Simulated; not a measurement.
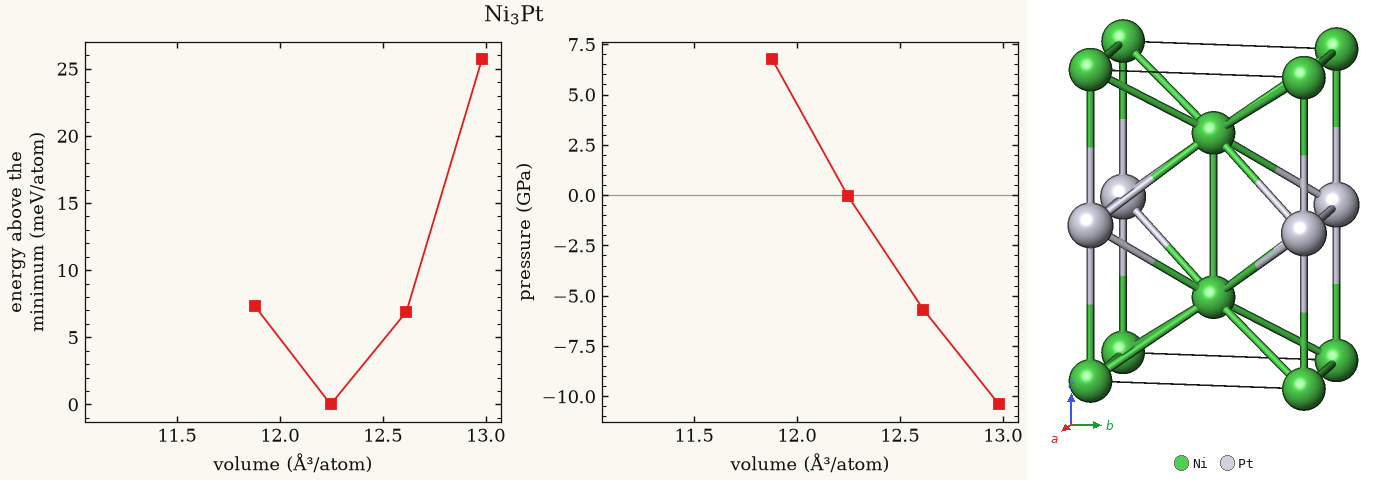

Plotted: energy above the minimum and pressure against volume for Ni₃Pt, space group Pmmm (No. 47) (cell built by us, not taken from a database). The conventional cell is drawn beside the plot.

Structure:
```cif
data_structure
_symmetry_space_group_name_H-M 'P 1'
_symmetry_Int_Tables_number 1
_cell_length_a 2.6406
_cell_length_b 3.5738
_cell_length_c 5.1912
_cell_angle_alpha 90.000
_cell_angle_beta 90.000
_cell_angle_gamma 90.000
_cell_volume 48.99
loop_
_atom_site_label
_atom_site_type_symbol
_atom_site_fract_x
_atom_site_fract_y
_atom_site_fract_z
_atom_site_occupancy
Ni1 Ni 0.00000 0.00000 0.00000 1
Ni2 Ni 0.50000 0.50000 0.23623 1
Ni3 Ni 0.50000 0.50000 0.76377 1
Pt1 Pt 0.00000 0.00000 0.50000 1
```

Computed with an electronic-structure code: third-order Birch-Murnaghan fit to density functional energies at scaled volumes of the given relaxed cell, shape and atoms relaxed at each volume; energies count from the fitted minimum; plane waves with PAW datasets, Γ-centred k mesh. Level: PBE, collinear spin. The state reached is ferromagnetic.

wave cutoff 420 eV; k mesh 18×14×10; occupations Gaussian; smearing width 0.1 eV.

The points at volume 11.145 Å³/atom and 11.513 Å³/atom are left out of the plot. What values does the calculation give there?

```json
{"volume (Å³/atom)": "11.145", "energy above the minimum (meV/atom)": "76.5", "pressure (GPa)": "24.58"}
{"volume (Å³/atom)": "11.513", "energy above the minimum (meV/atom)": "31.7", "pressure (GPa)": "14.87"}
```

Wall time of the runs with 4 atoms in the input, where recorded: PBE fixed-volume relaxation (5 runs), 4.2 to 6.3 min each; PBE cell relaxation, 11 min. They ran on 4 threads of Intel Xeon at 2.5 GHz (Skylake/Cascade Lake). Launch command: `dft run input.yaml --threads 4 --pin off --max-ram 8192MiB --backend cpu --events-out ev --progress --plain --runs-dir out`. This isn't a like-for-like benchmark. The hosts were shared, and the program was a development build.
